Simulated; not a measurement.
```yaml
atoms:
  - { symbol: W, position_ang: [-0.1026, -0.0410, -1.6872] }
  - { symbol: S, position_ang: [2.0326, 0.0113, -1.3905] }
  - { symbol: S, position_ang: [-0.6690, -0.1127, -3.7551] }
  - { symbol: S, position_ang: [-1.0202, 1.9097, -0.8240] }
  - { symbol: C, position_ang: [-0.1168, 2.1742, 0.7590] }
  - { symbol: H, position_ang: [-0.2824, 1.3349, 1.4601] }
  - { symbol: H, position_ang: [-0.5270, 3.1008, 1.2043] }
  - { symbol: H, position_ang: [0.9658, 2.2903, 0.5607] }
  - { symbol: S, position_ang: [-0.9360, -1.9716, -0.7018] }
  - { symbol: C, position_ang: [0.0273, -2.1378, 0.8594] }
  - { symbol: H, position_ang: [1.0944, -2.3110, 0.6223] }
  - { symbol: H, position_ang: [-0.3933, -3.0087, 1.3978] }
  - { symbol: H, position_ang: [-0.0727, -1.2386, 1.4951] }
```

Geometry: PBE-D4/def2-SVP; core potentials replace the inner electrons of W.

The calculation used RKS PBE0-D4/def2-TZVP.

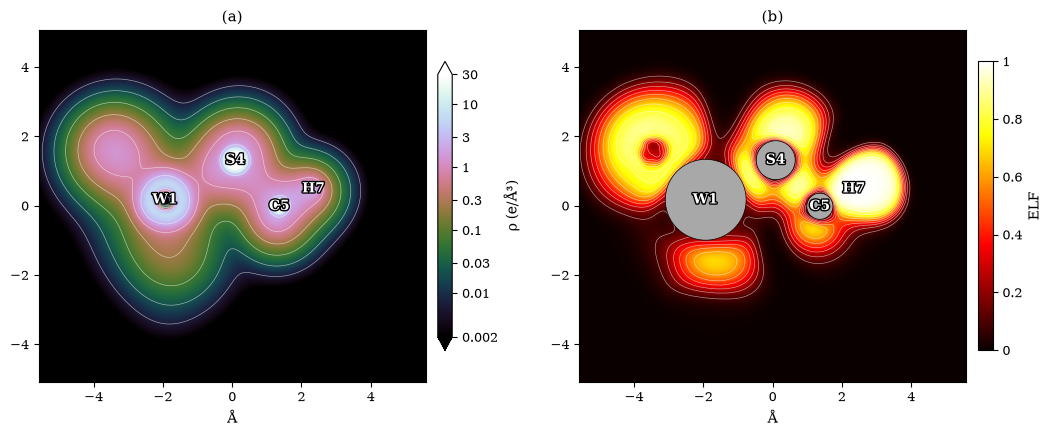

C₂H₆S₄W (WS2(SMe)2). (a) electron density; (b) electron localisation function on the plane of atoms W1, S4 and C5. Grey discs cover the atomic cores in the ELF map.

### Describe what can be read from this map.

The plane passes through W, S, C and H nuclei.
C–S (1.84 Å): ρ is about 1.2 e/Å³ halfway; the ELF peaks at about 0.90 between the atoms (a shared electron pair).
C–H (1.11 Å): the density is about 2 e/Å³ at the midpoint; the ELF climbs to about 1 towards the hydrogen, as it does in any bond to H (a covalent bond by its length).
W–S (2.32 Å): ρ at the midpoint is about 0.77 e/Å³; the ELF peaks at about 0.85 in the valence shell of S, 0.9 Å from its nucleus, and is about 0.55 at the midpoint.

Run time: the PBE0-D4/def2-TZVP single point behind this (13 atoms in its input) took 5 s of wall time on one NVIDIA H100 GPU, with 2 threads of AMD EPYC 7R13. Command: `dft run in.yaml --threads 2 --pin off --events-out ev --progress --plain --max-ram 32768MiB --backend cuda --devices 0, --max-vram 18GiB`. The host and GPU were shared with other jobs. The program was a development build.
